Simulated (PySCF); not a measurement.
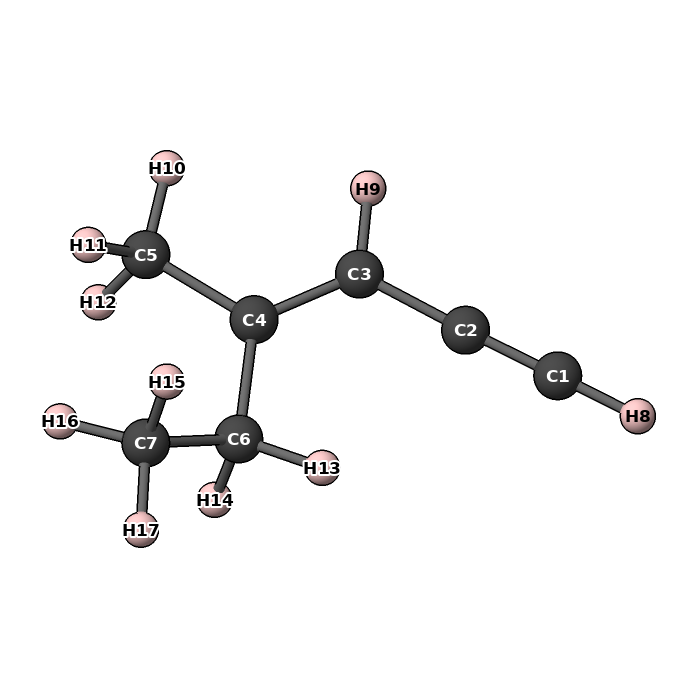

The questions are on isotropic NMR shieldings of the C atoms. Geometry: an image of a reaction path computed with GFN2-xTB, not a minimum. Method: GIAO PBE0/pcSseg-1 NMR shielding, non-relativistic, gas phase (PySCF 2.14.0).

Give the isotropic NMR shieldings of the C atoms atom by atom.

| atom | σ (ppm) |
| --- | --- |
| C1 | 96.5 |
| C2 | 101.3 |
| C3 | 76.4 |
| C4 | 21.6 |
| C5 | 163.0 |
| C6 | 155.8 |
| C7 | 172.6 |

Run time: the PBE0/pcSseg-1 NMR shielding run behind this (17 atoms in its input) took 18 s of wall time on one thread of AMD EPYC 7R13, with a peak memory of 0.79 GiB. The host was shared, so the time is rough.
